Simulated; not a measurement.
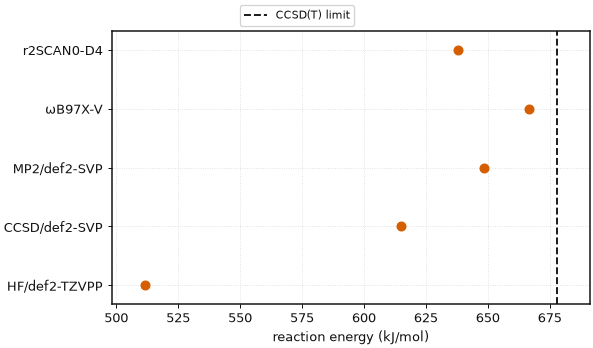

Electronic reaction energy of CH₃ClF₂SSi (CS[Si](F)(F)Cl) → F ([F]) [doublet] + CH₃ClFSSi (CS[Si](F)Cl) [doublet] (SMILES in brackets) at several levels (functionals in def2-TZVPP unless a basis is named), isolated molecules at PBE0-D4 triple-zeta geometries, minima by their frequencies, no zero-point or thermal terms. The line is frozen-core CCSD(T) at the basis limit (MP2 extrapolated from triple and quadruple zeta, plus CCSD(T) less MP2 in a smaller set). The distance of MP2/def2-SVP and CCSD/def2-SVP to the limit includes basis error. The limit lies 18.6 kJ/mol from CCSD(T)/def2-TZVPP, so the line itself is uncertain by a part of that.

Question: Which level comes closest to the line (CCSD(T) limit), and which misses most?

Answer: Closest ωB97X-V (666.6 kJ/mol), against 678.0 kJ/mol; farthest HF/def2-TZVPP (511.4 kJ/mol).

Question: What range do the values span, the line included?

Answer: From 511.4 kJ/mol (HF/def2-TZVPP) to 678.0 kJ/mol (CCSD(T) limit).

Note: one conformer of each flexible molecule.
